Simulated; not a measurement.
# Cl4FHSn: the cost of one run

The runs use an electronic-structure code, Gaussian basis; PBE0-D4/def2-SVP.

22 further runs of the same task are left out: 22 set aside as unsound or not needed.

## (1) Where the work starts

The first end: 7 atoms, charge 0, spin multiplicity 1.

Atoms are counted from 1 here; the program's logs count them from 0.

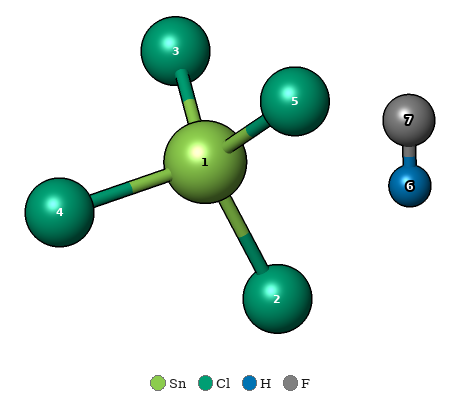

As it starts; tin green, chlorine teal, hydrogen blue, fluorine grey; atoms are numbered from 1 in the order of the file.

As a file:

```xyz
7

Sn   -0.7714   -0.3405    0.2049
Cl    1.0605   -0.3990    1.6150
Cl   -0.3567   -1.5131   -1.7070
Cl   -2.4616   -1.3979    1.3355
Cl   -1.4196    1.8106   -0.1886
H     2.1824    0.8052   -0.2327
F     1.7663    1.0346   -1.0272
```

The second end:

```xyz
7

Sn   -0.8676    0.2669   -0.3833
Cl    2.2621   -1.2922    1.2150
Cl   -0.5035   -1.5303   -1.7279
Cl   -1.6318   -0.2944    1.6835
Cl   -2.2352    1.7885   -1.3870
H     2.1728   -0.0959    0.7526
F     0.8031    1.1574   -0.1529
```

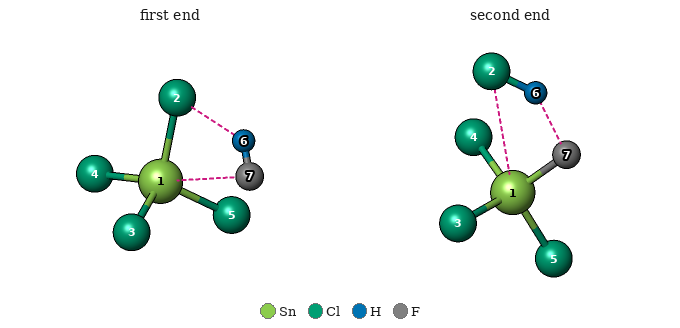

The two ends; dashed lines mark the contacts followed along the path.

## (2) The band at PBE0-D4/def2-SVP

File neb/in.yaml:

```yaml
crystal:
  periodic: [false, false, false]
  atoms:
    - {symbol: Sn, position_ang: [-0.771434, -0.340498, 0.204931]}
    - {symbol: Cl, position_ang: [1.060529, -0.399038, 1.615048]}
    - {symbol: Cl, position_ang: [-0.356724, -1.513093, -1.707008]}
    - {symbol: Cl, position_ang: [-2.461585, -1.397922, 1.335459]}
    - {symbol: Cl, position_ang: [-1.419620, 1.810611, -0.188561]}
    - {symbol: H, position_ang: [2.182438, 0.805191, -0.232710]}
    - {symbol: F, position_ang: [1.766298, 1.034649, -1.027158]}
basis:
  gaussian: {orbitals: def2-SVP}
hamiltonian: {xc: pbe0, dispersion: d4}
neb:
  images: 5
  climbing: true
  max_iterations: 40
  initial_path: idpp
  final_atoms:
    - {symbol: Sn, position_ang: [-0.867632, 0.266854, -0.383256]}
    - {symbol: Cl, position_ang: [2.262123, -1.292250, 1.215015]}
    - {symbol: Cl, position_ang: [-0.503491, -1.530279, -1.727905]}
    - {symbol: Cl, position_ang: [-1.631844, -0.294433, 1.683463]}
    - {symbol: Cl, position_ang: [-2.235225, 1.788523, -1.386992]}
    - {symbol: H, position_ang: [2.172822, -0.095915, 0.752611]}
    - {symbol: F, position_ang: [0.803146, 1.157400, -0.152936]}
```

On the command line:

```
$ dft run in.yaml --threads 8 --pin off --events-out ev --progress --plain --max-ram 19148MiB
```

**Question.** How long does this run take on 8 threads of Intel Xeon at 2.50GHz, shared host?

About 5.9 min.
